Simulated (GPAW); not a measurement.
# KBr: crystal density minus free atoms

KBr, cubic, space group Pm3̄m (No. 221), a = 4.042 Å. Plotted is the density by PBE in GPAW (a 450 eV cutoff and 5 × 5 × 5 k-points) minus the superposed densities of free spherical atoms, in a plane that holds the shortest Br–K distance. The geometry is the one relaxed with PBE. Red marks more electrons than in the free atoms, blue fewer; grey discs hide the 0.65 Å about each nucleus in or near the plane.

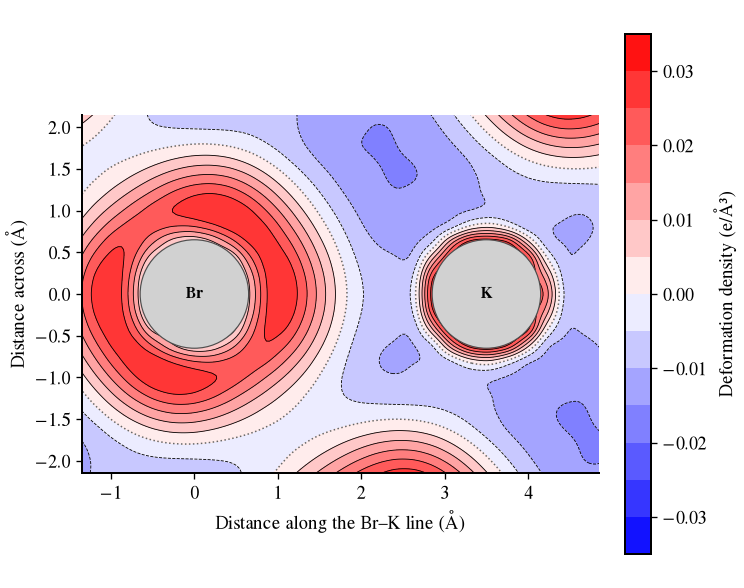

Br and K are 3.50 Å apart. Halfway between them the deformation density is 0.002 e/Å³. With so little density gathered halfway the bonding is mostly ionic. Counted over the region closer to an atom than to any other, the charges are Br −0.28 e and K +0.28 e (positive where electrons were lost). Charges counted in this way are much smaller than oxidation numbers. KBr normally takes another structure (Fm3̄m).

Values given without a source come from calculations.

The run (GPAW, SCF and density, PBE, KBr, 2 atoms, k-mesh 5×5×5, cutoff 450 eV) took 4.7 s on 4 MPI ranks of AMD EPYC 9B14 (Zen 4), shared host.
